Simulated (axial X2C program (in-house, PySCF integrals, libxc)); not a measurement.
# Relativistic diatomic calculation, with input and output: AtMn

System: AtMn, single determinant with M_S = 2 and |Λ| = 0 (not the lowest found).
Method: PBE0, spin-free X2C-1e, At dyall-cv3z, Mn dyall-cv3z (cores contracted) (axial X2C program (in-house, PySCF integrals, libxc)).

**Key numbers**

```
                    quantity                                                                 value
                     outcome                                                             converged
largest ⟨S²⟩ along the curve                                                                  6.90
                    hardware  1 thread of Arm Neoverse V1, 24 GiB of memory available, shared host
                   wall time                                                                 8.9 s
                 peak memory                                                                 1 GiB
```

**Remarks**

⟨S²⟩ reaches 6.90 where a pure state of this multiplicity has 6.00, so the determinant is spin-contaminated. Caveats: 5 of the 10 points asked for were kept.

**Input file**
```
{"zs": [85, 25], "q": 0, "bas": ["dyall-cv3z", "dyall-cv3z"], "levels": ["PBE0", "HF", "PBE50"], "cc": true, "r0": 2.66, "thr": -1.0, "nmax": 90, "npts": 10, "nst": 2, "ntry": 6}
```

The line is the task of a batch: nuclear charges, charge, bases, the levels to run, a first guess of the distance and further settings. This report covers PBE0 without spin-orbit coupling. The log is that of the reference distance 2.712 Å.

The run was one of a batch that the task file lists, launched with:
```bash
python <driver script> task.json out
```

**Output**
```
spin-free X2C-1e  PBE0
basis functions 256  fitting functions 1417  grid points 5802
iter        total energy     max residual
   1     -24031.680940095     2.27e+01
   2     -24032.085767706     2.60e-01
   3     -24032.086555929     2.93e-02
   4     -24032.086684949     5.18e-02
   5     -24032.086724863     6.05e-03
   6     -24032.086726646     1.43e-02
   7     -24032.086734770     1.68e-03
   8     -24032.086735257     7.24e-04
   9     -24032.086735633     8.72e-04
  10     -24032.086735830     5.93e-04
  11     -24032.086735857     2.44e-04
  12     -24032.086735864     2.73e-05
  13     -24032.086735864     3.48e-06
converged
one-electron -33646.31844136  Coulomb 9673.01251589  exact exchange -116.54841006  xc functional -356.87162350  nuclear repulsion 414.63922316
```

**The points of the curve**

```tsv
R (Å)	E (hartree)	dipole (D; origin at the first atom, positive when the second is positive)	highest filled (eV)	lowest empty (eV)
2.549	−24032.087224	2.29	−5.18	−3.29
2.631	−24032.087823	2.46	−5.26	−3.42
2.712	−24032.086736	2.67	−5.34	−3.54
2.807	−24032.083952	2.93	−5.43	−3.69
2.902	−24032.080047	3.20	−5.52	−3.82
```

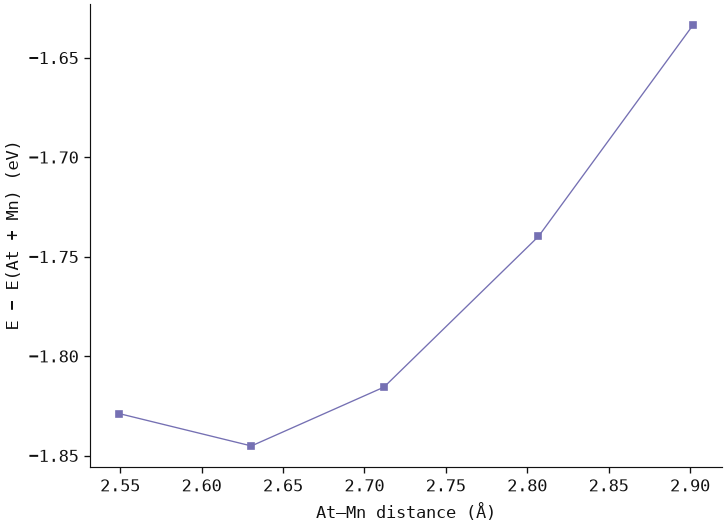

**Figure 1.** Energy at 5 bond lengths, for one set of occupations held fixed; the line joins the points. The lowest point is at 2.63 Å; the points are too few or too rough near it for spectroscopic constants. The lowest point lies 1.85 eV below At + Mn.

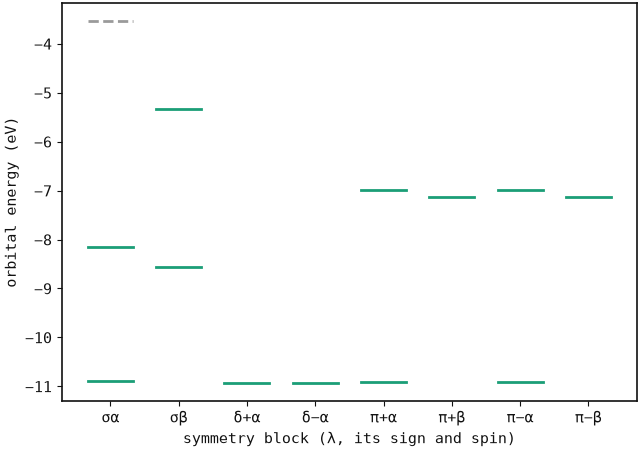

**Figure 2.** Orbital energies near the frontier at 2.71 Å, filled (solid) and empty (dashed); a label such as π−α means λ = −1 and α spin. The highest filled orbital (σβ; 63 % Mn s, 17 % Mn p) lies at −5.34 eV, the lowest empty one (σα; 58 % Mn s, 22 % Mn p) at −3.54 eV.
